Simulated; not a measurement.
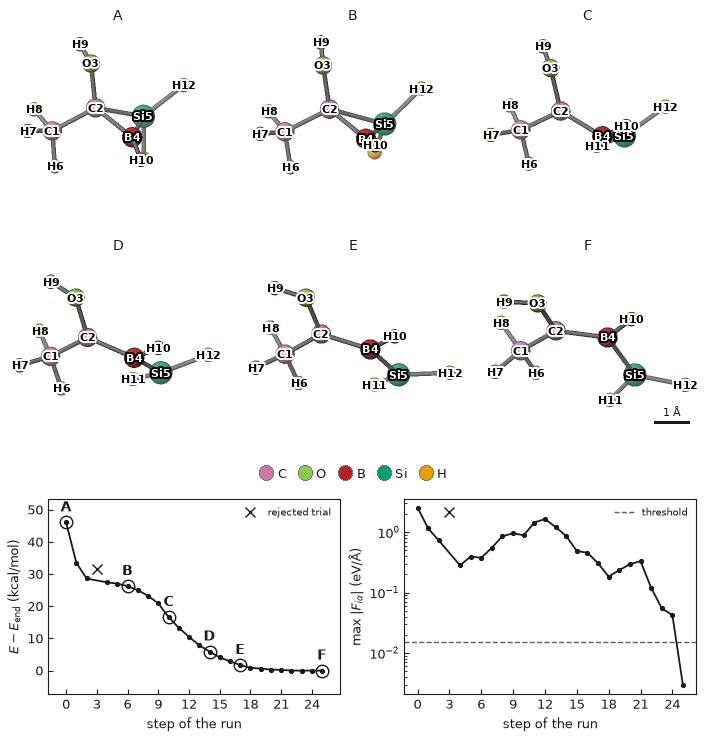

Frames of a relaxation of C2H7BOSi, marked on the history of the run. Style: ball-and-stick. Shown face on.

The run was meant to prepare an end point of a later path (torsion) calculation, from a guessed geometry; whether the relaxed structure still is that end point isn't judged here.

Computed with RKS BLYP-D4/def2-SVP. Set-up: no spin polarisation; force threshold 0.015 eV/Å; at most 40 steps.

What happens along the run?

Answer. After 24 accepted moves (25 points after the start) the energy has fallen by 46.0 kcal/mol. Largest force component: 2.5 eV/Å at the start, 0.0029 eV/Å at the end. The line search rejected the trial step at point 3 of the run, counted from 0. The largest moves after the best rigid fit, 2.23 Å, are those of H10 and H12. By element the largest moves are H 2.23 Å, O 1.10 Å, Si 1.05 Å, B 1.00 Å, C 0.50 Å. Among the contacts that change: O3–Si5 2.699 → 4.185 Å, C2–Si5 1.794 → 2.939 Å, C1–Si5 2.776 → 3.410 Å, B4–Si5 2.065 → 1.892 Å. Bonds break, among them: C2–Si5 (1.79 → 2.94 Å). Bond angles that change, for instance: C2–B4–Si5 57.0° → 119.1°, Si5–B4–H10 153.2° → 120.1°, C2–B4–H10 148.8° → 120.9°. Cost: 45 s on 2 threads of Intel(R) Xeon(R) Platinum 8488C (Sapphire Rapids), with other jobs on the host, peak memory 0.17 GiB. From step 0 to 6: H10 moves most (0.47 Å), energy −19.8 kcal/mol. From step 6 to 10: H10 moves most (0.73 Å), energy −9.60 kcal/mol. From step 10 to 14: H9 moves most (0.74 Å), energy −10.7 kcal/mol. From step 14 to 17: H12 moves most (0.55 Å), energy −4.19 kcal/mol. From step 17 to 25: H9 moves most (0.58 Å), energy −1.73 kcal/mol.

```tsv
step	E − E(0), kcal/mol	largest force component, eV/Å	note
0	0.00	2.5496	
1	-12.54	1.1542	
2	-17.41	0.7292	
3	-14.37	2.1930	rejected
4	-18.62	0.2819	
5	-19.00	0.3954	
6	-19.79	0.3760	
7	-21.05	0.5545	
8	-22.77	0.8586	
9	-25.17	0.9581	
10	-29.39	0.8893	
11	-32.73	1.4468	
12	-35.55	1.6509	
13	-38.17	1.2200	
14	-40.12	0.8643	
15	-41.95	0.4876	
16	-43.15	0.4582	
17	-44.31	0.3054	
18	-45.17	0.1840	
19	-45.41	0.2350	
20	-45.70	0.2949	
21	-45.82	0.3315	
22	-46.02	0.1207	
23	-46.04	0.0549	
24	-46.04	0.0424	
25	-46.04	0.0029
```
